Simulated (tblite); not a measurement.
Geometry relaxation, with input and output: C6H13ClO2Si (part 1 of 2)

System: C6H13ClO2Si.
Method: GFN2-xTB geometry optimisation, gas phase (tblite 0.8.0).

It belongs to a series of runs on one base structure; here: H on C replaced by Cl.

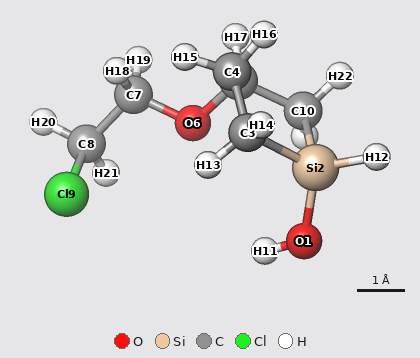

The input geometry (ball-and-stick view, seen at a tilt; atoms are numbered from 1 in the order of the input).

### Input file
```
{"job": {"kind": "relax", "xc": "GFN2-xTB", "basis": "xTB"}, "charge": 0, "multiplicity": 1}
O     -2.030100     1.883200    -1.612000
Si    -2.181300     0.291400    -1.201200
C     -1.901200    -0.029600     0.678900
C     -0.890700    -1.174300     0.731400
C      0.137100    -0.994300    -0.390400
O      0.946600     0.165700    -0.187600
C      2.029000    -0.047900     0.725900
C      2.784900     1.261200     0.955800
Cl     1.807300     2.395600     1.916100
C     -0.655600    -0.770500    -1.702300
H     -1.232700     2.331800    -1.312200
H     -3.437700    -0.317500    -1.691800
H     -1.498800     0.877700     1.145200
H     -2.839600    -0.286200     1.180100
H     -0.425400    -1.191300     1.730700
H     -1.410300    -2.139400     0.615900
H      0.783500    -1.870000    -0.503400
H      1.660200    -0.454900     1.680900
H      2.712200    -0.780600     0.293300
H      3.712300     1.081900     1.507400
H      3.003400     1.755100     0.006100
H     -1.019400    -1.719300    -2.100500
H     -0.058600    -0.240900    -2.456200
```

The first line tells a small driver script what to run in tblite; the rest is the geometry in Å.

Hardware: 1 CPU thread, shared host.

Launch command:
```bash
OMP_NUM_THREADS=1 python <driver script> task.json out
```

### The program's output
```
step      E/eV     max force
  0    -923.17579    0.824
  1    -923.23227    0.515
  2    -923.26211    0.433
  3    -923.27773    0.318
  4    -923.29046    0.273
  5    -923.30022    0.291
  6    -923.31066    0.270
  7    -923.31841    0.196
  8    -923.32365    0.177
  9    -923.32709    0.117
 10    -923.32966    0.106
 11    -923.33186    0.098
 12    -923.33386    0.112
 13    -923.33555    0.087
 14    -923.33684    0.087
 15    -923.33783    0.071
 16    -923.33869    0.072
 17    -923.33945    0.072
 18    -923.34009    0.059
 19    -923.34062    0.053
 20    -923.34112    0.057
 21    -923.34165    0.057
 22    -923.34227    0.055
 23    -923.34296    0.065
 24    -923.34369    0.066
 25    -923.34434    0.056
 26    -923.34482    0.043
 27    -923.34520    0.047
 28    -923.34557    0.058
 29    -923.34599    0.062
 30    -923.34647    0.055
 31    -923.34698    0.045
 32    -923.34752    0.062
 33    -923.34812    0.059
 34    -923.34869    0.048
 35    -923.34916    0.042
 36    -923.34955    0.047
 37    -923.35002    0.050
 38    -923.35069    0.077
 39    -923.35149    0.083
 40    -923.35223    0.058
 41    -923.35284    0.058
 42    -923.35348    0.061
 43    -923.35433    0.075
 44    -923.35533    0.080
 45    -923.35634    0.063
 46    -923.35733    0.066
 47    -923.35847    0.096
 48    -923.35994    0.112
 49    -923.36159    0.093
 50    -923.36319    0.101
 51    -923.36489    0.112
 52    -923.36684    0.102
 53    -923.36878    0.117
 54    -923.37023    0.084
 55    -923.37114    0.051
 56    -923.37182    0.054
 57    -923.37258    0.097
 58    -923.37341    0.121
 59    -923.37456    0.089
 60    -923.37610    0.079
 61    -923.37721    0.078
 62    -923.37828    0.089
 63    -923.37972    0.091
 64    -923.38132    0.078
 65    -923.38278    0.105
 66    -923.38420    0.115
 67    -923.38575    0.092
 68    -923.38736    0.086
 69    -923.38877    0.099
 70    -923.39000    0.096
 71    -923.39103    0.061
 72    -923.39215    0.062
 73    -923.39280    0.068
 74    -923.39394    0.071
 75    -923.39467    0.055
 76    -923.39514    0.040
 77    -923.39548    0.044
 78    -923.39586    0.051
 79    -923.39623    0.042
 80    -923.39652    0.036
 81    -923.39676    0.040
 82    -923.39699    0.046
 83    -923.39724    0.041
 84    -923.39751    0.039
 85    -923.39778    0.044
 86    -923.39807    0.042
 87    -923.39836    0.041
 88    -923.39865    0.038
 89    -923.39890    0.037
 90    -923.39913    0.042
 91    -923.39935    0.046
 92    -923.39957    0.037
 93    -923.39980    0.043
 94    -923.40008    0.040
 95    -923.40041    0.055
 96    -923.40078    0.053
 97    -923.40111    0.040
 98    -923.40135    0.028
 99    -923.40154    0.031
100    -923.40173    0.040
101    -923.40189    0.021
102    -923.40201    0.027
103    -923.40209    0.017
104    -923.40215    0.020
105    -923.40222    0.019
106    -923.40230    0.021
107    -923.40238    0.019
108    -923.40245    0.019
109    -923.40253    0.018
110    -923.40263    0.017
111    -923.40273    0.021
112    -923.40283    0.021
113    -923.40294    0.025
114    -923.40306    0.026
115    -923.40323    0.027
116    -923.40340    0.027
117    -923.40354    0.025
118    -923.40364    0.022
119    -923.40373    0.018
120    -923.40382    0.016
121    -923.40391    0.017
122    -923.40399    0.017
123    -923.40405    0.015
124    -923.40409    0.013
125    -923.40415    0.015
126    -923.40422    0.016
127    -923.40430    0.018
128    -923.40440    0.023
129    -923.40450    0.025
130    -923.40460    0.027
131    -923.40470    0.025
132    -923.40480    0.023
133    -923.40490    0.028
134    -923.40504    0.036
135    -923.40521    0.032
136    -923.40540    0.028
137    -923.40561    0.029
138    -923.40581    0.024
139    -923.40598    0.026
140    -923.40609    0.021
141    -923.40616    0.016
142    -923.40622    0.014
143    -923.40628    0.016
144    -923.40633    0.013
145    -923.40637    0.009
```

### Trajectory as extended XYZ (Å, eV, eV/Å), 21 of the 146 frames kept, from step=0 to step=145
```
23
Properties=species:S:1:pos:R:3:forces:R:3 step=0 energy=-923.17579
O    -2.0301    1.8832   -1.6120   -0.0240  -0.5550   0.1440
Si   -2.1813    0.2914   -1.2012    0.3600   0.1050   0.3360
C    -1.9012   -0.0296    0.6789   -0.4090   0.2860  -0.6360
C    -0.8907   -1.1743    0.7314   -0.1650  -0.1600   0.6640
C     0.1371   -0.9943   -0.3904   -0.3940   0.3690  -0.6220
O     0.9466    0.1657   -0.1876    0.4500  -0.2780   0.5120
C     2.0290   -0.0479    0.7259   -0.6230   0.3580  -0.2880
C     2.7849    1.2612    0.9558   -0.1180  -0.1780  -0.1060
Cl    1.8073    2.3956    1.9161    0.0060  -0.0360  -0.0170
C    -0.6556   -0.7705   -1.7023   -0.3790   0.5340   0.1620
H    -1.2327    2.3318   -1.3122   -0.2390  -0.1240  -0.0960
H    -3.4377   -0.3175   -1.6918    0.2650   0.4490  -0.0060
H    -1.4988    0.8777    1.1452   -0.0490  -0.3050   0.0370
H    -2.8396   -0.2862    1.1801    0.3470   0.0060   0.1330
H    -0.4254   -1.1913    1.7307    0.0820  -0.0740  -0.3200
H    -1.4103   -2.1394    0.6159    0.2130   0.3000  -0.1540
H     0.7835   -1.8700   -0.5034    0.1500  -0.1540   0.1590
H     1.6602   -0.4549    1.6809    0.0260   0.1570  -0.0920
H     2.7122   -0.7806    0.2933    0.2540  -0.1720  -0.1140
H     3.7123    1.0819    1.5074   -0.1550  -0.0200  -0.0490
H     3.0034    1.7551    0.0061   -0.0670  -0.0870   0.0640
H    -1.0194   -1.7193   -2.1005    0.4280   0.0640   0.0220
H    -0.0586   -0.2409   -2.4562    0.0410  -0.4840   0.2660
23
Properties=species:S:1:pos:R:3:forces:R:3 step=7 energy=-923.31841
O    -2.0544    1.8499   -1.6134    0.0030  -0.0030   0.0270
Si   -2.1612    0.2879   -1.1735    0.0420   0.0420  -0.0300
C    -1.9143   -0.0320    0.6817   -0.0490   0.0930  -0.0540
C    -0.8949   -1.1647    0.7369   -0.0340  -0.0590   0.1400
C     0.1204   -0.9771   -0.3905    0.0350   0.0080  -0.1200
O     0.9446    0.1644   -0.1819    0.1250  -0.0140   0.0830
C     2.0108   -0.0524    0.7071   -0.0690   0.1010   0.0190
C     2.7588    1.2490    0.9386    0.0420   0.0270  -0.0060
Cl    1.7984    2.3867    1.9100   -0.0640  -0.0090  -0.0260
C    -0.6560   -0.7553   -1.6852   -0.0340   0.0200  -0.1030
H    -1.2715    2.3226   -1.3321   -0.0360   0.0750  -0.0490
H    -3.4131   -0.2077   -1.7146   -0.1240   0.0790  -0.0980
H    -1.4997    0.8545    1.1590    0.0230   0.0330   0.0730
H    -2.8192   -0.2941    1.2249    0.0390  -0.0330   0.0370
H    -0.3955   -1.1953    1.7041    0.0280  -0.0730   0.1040
H    -1.3956   -2.1197    0.5809    0.0000  -0.0620   0.0020
H     0.7648   -1.8613   -0.4767    0.1420  -0.1250   0.0520
H     1.6579   -0.4339    1.6760   -0.0230  -0.0480  -0.0380
H     2.7249   -0.7853    0.2884   -0.0880   0.0000  -0.0190
H     3.6743    1.0595    1.4963    0.0480  -0.0070  -0.0010
H     2.9841    1.7424   -0.0048   -0.0350   0.0030  -0.0420
H    -0.9510   -1.7186   -2.0884   -0.0400  -0.1190   0.0200
H    -0.0174   -0.2926   -2.4326    0.0720   0.0710   0.0290
23
Properties=species:S:1:pos:R:3:forces:R:3 step=14 energy=-923.33684
O    -2.0625    1.8504   -1.6108    0.0010   0.0230  -0.0150
Si   -2.1580    0.2872   -1.1756    0.0690   0.0400   0.0340
C    -1.9050   -0.0322    0.6861    0.0000  -0.0160   0.0200
C    -0.8880   -1.1718    0.7452   -0.0100  -0.0660   0.0440
C     0.1283   -0.9884   -0.3870    0.0180   0.0350  -0.0080
O     0.9418    0.1617   -0.1831    0.0490   0.0200   0.0470
C     2.0036   -0.0489    0.7081   -0.0080   0.0030  -0.0020
C     2.7554    1.2510    0.9338   -0.0210  -0.0090  -0.0190
Cl    1.7773    2.3822    1.8957   -0.0010   0.0040  -0.0060
C    -0.6487   -0.7656   -1.6847    0.0030  -0.0150   0.0200
H    -1.2924    2.3560   -1.3562   -0.0040   0.0260  -0.0090
H    -3.4286   -0.1362   -1.7492    0.0200   0.0150   0.0000
H    -1.4963    0.8513    1.1779    0.0500   0.0110  -0.0340
H    -2.8007   -0.3015    1.2407   -0.0380  -0.0280  -0.0270
H    -0.3925   -1.2221    1.7167    0.0010   0.0130   0.0130
H    -1.3902   -2.1250    0.5817   -0.0400  -0.0530  -0.0060
H     0.7882   -1.8702   -0.4555   -0.0110  -0.0030  -0.0190
H     1.6474   -0.4389    1.6721   -0.0010   0.0120   0.0010
H     2.7061   -0.7873    0.2837    0.0260  -0.0230   0.0000
H     3.6765    1.0633    1.4866   -0.0330   0.0390  -0.0150
H     2.9683    1.7396   -0.0159   -0.0060  -0.0010  -0.0040
H    -0.9391   -1.7341   -2.0832   -0.0280  -0.0190  -0.0280
H     0.0042   -0.2936   -2.4170   -0.0350  -0.0080   0.0130
23
Properties=species:S:1:pos:R:3:forces:R:3 step=22 energy=-923.34227
O    -2.0570    1.8626   -1.6130    0.0150   0.0110   0.0080
Si   -2.1410    0.3017   -1.1681    0.0300   0.0120  -0.0020
C    -1.8987   -0.0430    0.6895    0.0120   0.0030  -0.0040
C    -0.8894   -1.1903    0.7514    0.0040  -0.0270  -0.0100
C     0.1280   -1.0003   -0.3812    0.0350   0.0290  -0.0190
O     0.9371    0.1530   -0.1737    0.0400   0.0230   0.0180
C     2.0045   -0.0512    0.7119   -0.0250   0.0030   0.0030
C     2.7476    1.2568    0.9249   -0.0280  -0.0250  -0.0060
Cl    1.7619    2.3849    1.8835   -0.0040   0.0080  -0.0240
C    -0.6494   -0.7719   -1.6783    0.0240   0.0030   0.0160
H    -1.2991    2.3909   -1.3704    0.0200   0.0090   0.0100
H    -3.4097   -0.0987   -1.7545   -0.0470  -0.0260  -0.0120
H    -1.4745    0.8357    1.1764   -0.0140   0.0010   0.0420
H    -2.8037   -0.3071    1.2322    0.0130   0.0210   0.0060
H    -0.3958   -1.2383    1.7254   -0.0130  -0.0060  -0.0360
H    -1.3943   -2.1426    0.5854   -0.0170  -0.0200   0.0000
H     0.7946   -1.8754   -0.4575   -0.0260  -0.0370  -0.0010
H     1.6510   -0.4366    1.6786    0.0150   0.0110   0.0190
H     2.7080   -0.7917    0.2904    0.0080   0.0110   0.0000
H     3.6703    1.0853    1.4799   -0.0210   0.0190  -0.0340
H     2.9531    1.7387   -0.0307   -0.0110  -0.0050   0.0240
H    -0.9495   -1.7368   -2.0807   -0.0210   0.0130  -0.0020
H     0.0011   -0.2989   -2.4112    0.0090  -0.0320   0.0040
23
Properties=species:S:1:pos:R:3:forces:R:3 step=29 energy=-923.34599
O    -2.0401    1.8804   -1.6091    0.0000   0.0110   0.0060
Si   -2.1255    0.3195   -1.1652    0.0410   0.0030   0.0210
C    -1.8904   -0.0467    0.6909    0.0090  -0.0140   0.0210
C    -0.8940   -1.2076    0.7463    0.0140   0.0070   0.0070
C     0.1288   -1.0126   -0.3810   -0.0050  -0.0070  -0.0040
O     0.9366    0.1397   -0.1631   -0.0110  -0.0160  -0.0110
C     2.0050   -0.0540    0.7223   -0.0400   0.0090  -0.0200
C     2.7319    1.2647    0.9162    0.0120  -0.0090  -0.0140
Cl    1.7393    2.3962    1.8611   -0.0150   0.0070  -0.0030
C    -0.6462   -0.7707   -1.6768    0.0260  -0.0210   0.0090
H    -1.2889    2.4204   -1.3714    0.0220  -0.0230   0.0230
H    -3.3971   -0.0803   -1.7526   -0.0100  -0.0010   0.0030
H    -1.4598    0.8173    1.1990   -0.0010   0.0080  -0.0120
H    -2.8010   -0.3032    1.2272   -0.0100  -0.0120  -0.0010
H    -0.3982   -1.2596    1.7188   -0.0220  -0.0230  -0.0190
H    -1.4028   -2.1599    0.5790   -0.0010   0.0610  -0.0110
H     0.7880   -1.8938   -0.4617    0.0030   0.0140   0.0000
H     1.6616   -0.4304    1.6966   -0.0050  -0.0110  -0.0130
H     2.7148   -0.7887    0.3013    0.0000  -0.0020   0.0250
H     3.6600    1.1105    1.4640    0.0190   0.0200   0.0220
H     2.9288    1.7367   -0.0448   -0.0150   0.0050  -0.0220
H    -0.9702   -1.7304   -2.0728   -0.0090  -0.0090  -0.0090
H     0.0145   -0.3205   -2.4144   -0.0050   0.0030   0.0000
23
Properties=species:S:1:pos:R:3:forces:R:3 step=36 energy=-923.34955
O    -2.0135    1.8981   -1.5908    0.0310  -0.0030   0.0090
Si   -2.1003    0.3351   -1.1556   -0.0140  -0.0080   0.0040
C    -1.8782   -0.0453    0.6990    0.0150  -0.0120   0.0030
C    -0.8951   -1.2174    0.7413   -0.0090  -0.0160   0.0010
C     0.1316   -1.0271   -0.3826   -0.0210  -0.0110   0.0110
O     0.9370    0.1267   -0.1654    0.0040  -0.0360  -0.0160
C     2.0001   -0.0536    0.7288    0.0050  -0.0040  -0.0030
C     2.7146    1.2751    0.9029   -0.0090   0.0220  -0.0030
Cl    1.7081    2.4099    1.8287   -0.0270   0.0130   0.0150
C    -0.6415   -0.7787   -1.6774    0.0020   0.0040   0.0030
H    -1.2562    2.4275   -1.3493    0.0270   0.0020   0.0190
H    -3.3766   -0.0576   -1.7388   -0.0130   0.0050  -0.0040
H    -1.4491    0.8105    1.2214    0.0050  -0.0030  -0.0050
H    -2.7956   -0.3086    1.2216    0.0110   0.0210   0.0010
H    -0.4053   -1.3014    1.7138   -0.0120   0.0070  -0.0040
H    -1.4271   -2.1511    0.5534    0.0150  -0.0230  -0.0070
H     0.7893   -1.9100   -0.4623   -0.0020   0.0280   0.0050
H     1.6570   -0.4267    1.7042   -0.0320   0.0340   0.0050
H     2.7186   -0.7887    0.3249    0.0060  -0.0080  -0.0230
H     3.6482    1.1524    1.4502   -0.0070  -0.0180  -0.0010
H     2.8944    1.7337   -0.0682    0.0140  -0.0040  -0.0190
H    -0.9932   -1.7295   -2.0727    0.0300  -0.0110   0.0220
H     0.0281   -0.3464   -2.4171   -0.0190   0.0220  -0.0140
23
Properties=species:S:1:pos:R:3:forces:R:3 step=44 energy=-923.35533
O    -1.9271    1.9211   -1.5481    0.0170  -0.0250   0.0010
Si   -2.0690    0.3543   -1.1392   -0.0520  -0.0230  -0.0330
C    -1.8578   -0.0498    0.7113    0.0070  -0.0090  -0.0300
C    -0.9010   -1.2439    0.7321    0.0010   0.0050  -0.0160
C     0.1332   -1.0513   -0.3862   -0.0110   0.0000   0.0180
O     0.9363    0.1030   -0.1837   -0.0040   0.0200  -0.0200
C     1.9845   -0.0466    0.7303    0.0410   0.0240   0.0420
C     2.6766    1.2970    0.8740   -0.0110   0.0640   0.0240
Cl    1.6390    2.4330    1.7707    0.0270  -0.0130  -0.0300
C    -0.6416   -0.7953   -1.6763   -0.0340  -0.0060  -0.0180
H    -1.1618    2.4273   -1.2805    0.0070  -0.0330   0.0130
H    -3.3598   -0.0086   -1.7203    0.0570   0.0540   0.0130
H    -1.4116    0.7907    1.2456   -0.0040  -0.0360  -0.0100
H    -2.7851   -0.2983    1.2241    0.0400   0.0060   0.0190
H    -0.4269   -1.3681    1.7069    0.0380   0.0140   0.0140
H    -1.4485   -2.1603    0.5086   -0.0130  -0.0260   0.0210
H     0.7919   -1.9339   -0.4624   -0.0170   0.0180  -0.0100
H     1.6218   -0.3848    1.7104    0.0040  -0.0270   0.0190
H     2.7210   -0.7845    0.3614   -0.0570   0.0040   0.0010
H     3.6113    1.2080    1.4266   -0.0250  -0.0130  -0.0020
H     2.8488    1.7322   -0.1096    0.0140   0.0110   0.0070
H    -1.0007   -1.7468   -2.0607   -0.0390   0.0050  -0.0310
H     0.0215   -0.3675   -2.4247    0.0130  -0.0130   0.0070
23
Properties=species:S:1:pos:R:3:forces:R:3 step=51 energy=-923.36489
O    -1.7613    1.9388   -1.4815    0.0100   0.0020   0.0210
Si   -2.0217    0.3763   -1.1190   -0.0510   0.0160  -0.0030
C    -1.8209   -0.0736    0.7228   -0.0220   0.0390   0.0150
C    -0.9046   -1.2952    0.7171    0.0070   0.0200  -0.0200
C     0.1247   -1.0886   -0.3995    0.0320  -0.0520  -0.0140
O     0.9165    0.0771   -0.2066   -0.0790   0.0220   0.0160
C     1.9422   -0.0182    0.7419    0.0070  -0.0210  -0.0220
C     2.6123    1.3445    0.8323   -0.0400  -0.0180   0.0230
Cl    1.5301    2.4922    1.6593    0.0580   0.0000  -0.0140
C    -0.6576   -0.8317   -1.6846   -0.0010   0.0340  -0.0170
H    -0.9841    2.3807   -1.1424    0.0040  -0.0230  -0.0120
H    -3.3323    0.1211   -1.7046    0.0230   0.0240  -0.0010
H    -1.3324    0.7362    1.2641    0.0120   0.0520   0.0030
H    -2.7457   -0.2850    1.2525   -0.0370  -0.0490  -0.0050
H    -0.4330   -1.4555    1.6877    0.0420  -0.0070   0.0160
H    -1.4738   -2.1912    0.4657   -0.0060  -0.0210   0.0430
H     0.7876   -1.9627   -0.4793    0.0850  -0.0690  -0.0230
H     1.5651   -0.3206    1.7302   -0.0200   0.0490  -0.0310
H     2.6865   -0.7701    0.4254    0.0230   0.0190  -0.0210
H     3.5415    1.2932    1.4002   -0.0600   0.0180   0.0130
H     2.7926    1.7473   -0.1652   -0.0020  -0.0580   0.0370
H    -1.0491   -1.7697   -2.0733    0.0010   0.0310   0.0500
H     0.0128   -0.4181   -2.4330    0.0130  -0.0090  -0.0540
23
Properties=species:S:1:pos:R:3:forces:R:3 step=58 energy=-923.37341
O    -1.6202    1.9521   -1.4099   -0.0350   0.0180   0.0010
Si   -1.9811    0.3999   -1.0981    0.1040  -0.0150   0.0400
C    -1.7883   -0.0947    0.7354   -0.0200   0.0010   0.0040
C    -0.8995   -1.3379    0.7056    0.0280   0.0000   0.0010
C     0.1230   -1.1281   -0.4165    0.0100   0.0350  -0.0480
O     0.8861    0.0570   -0.2221   -0.0140   0.0400  -0.0310
C     1.8954    0.0073    0.7469   -0.0550  -0.0280  -0.0250
C     2.5474    1.3788    0.8010    0.0100  -0.0570  -0.0090
Cl    1.4544    2.5515    1.5597   -0.0870   0.0820   0.0210
C    -0.6689   -0.8548   -1.6931    0.0110  -0.0180  -0.0100
H    -0.8254    2.3237   -1.0327    0.0650   0.0320   0.0000
H    -3.2963    0.2548   -1.6960   -0.0630  -0.0260  -0.0280
H    -1.2773    0.7015    1.2769   -0.0070   0.0160   0.0390
H    -2.7122   -0.2957    1.2708   -0.0350  -0.0240  -0.0170
H    -0.4149   -1.5256    1.6658    0.0120   0.0280   0.0200
H    -1.4951   -2.2174    0.4575    0.0210  -0.0200  -0.0080
H     0.8060   -1.9895   -0.5063   -0.0130   0.0020  -0.0050
H     1.5002   -0.2574    1.7370   -0.0100  -0.0170   0.0140
H     2.6537   -0.7425    0.4658    0.0380  -0.0170   0.0180
H     3.4573    1.3608    1.3963    0.0580  -0.0190   0.0050
H     2.7462    1.7353   -0.2084    0.0370   0.0030  -0.0090
H    -1.0967   -1.7810   -2.0666   -0.0350  -0.0260   0.0240
H     0.0016   -0.4714   -2.4591   -0.0190   0.0070   0.0000
23
Properties=species:S:1:pos:R:3:forces:R:3 step=65 energy=-923.38278
O    -1.5071    1.9723   -1.3262   -0.0020   0.0000  -0.0400
Si   -1.9372    0.4265   -1.0763    0.0180   0.0100   0.0150
C    -1.7680   -0.1165    0.7458   -0.0120  -0.0230   0.0150
C    -0.8772   -1.3596    0.6996   -0.0030  -0.0080   0.0060
C     0.1224   -1.1410   -0.4420    0.0090   0.0040   0.0050
O     0.8651    0.0581   -0.2539    0.0710  -0.0490   0.0120
C     1.8452    0.0299    0.7465    0.0040  -0.0070  -0.0130
C     2.4968    1.4014    0.7903    0.0610  -0.0650  -0.0550
Cl    1.3860    2.6147    1.4631    0.0020  -0.0150   0.0060
C    -0.6912   -0.8773   -1.7037   -0.0020   0.0130   0.0180
H    -0.6744    2.2813   -0.9715    0.0160   0.0020   0.0040
H    -3.2548    0.3458   -1.6872   -0.0230   0.0060   0.0060
H    -1.2676    0.6692    1.3137   -0.0400  -0.0170   0.0350
H    -2.7026   -0.3324    1.2560   -0.0190  -0.0140   0.0110
H    -0.3723   -1.5457    1.6519   -0.0240   0.0260  -0.0390
H    -1.4746   -2.2428    0.4659    0.0340   0.0090  -0.0170
H     0.8165   -1.9919   -0.5425    0.0090   0.0040   0.0130
H     1.4250   -0.2251    1.7299   -0.0020   0.0290  -0.0330
H     2.6250   -0.7140    0.5028   -0.0530  -0.0200   0.0050
H     3.3946    1.3827    1.4063   -0.0290   0.0620   0.0570
H     2.7383    1.7155   -0.2240    0.0190   0.0530  -0.0130
H    -1.1573   -1.8006   -2.0383   -0.0160   0.0250  -0.0010
H    -0.0353   -0.5234   -2.4960   -0.0180  -0.0250   0.0040
```

The GFN2-xTB geometry optimisation behind this (23 atoms in its input) needed 2.8 s on one thread of Arm Neoverse N1, with a peak memory of 0.18 GiB. The machine was shared with other jobs, which can slow a run.
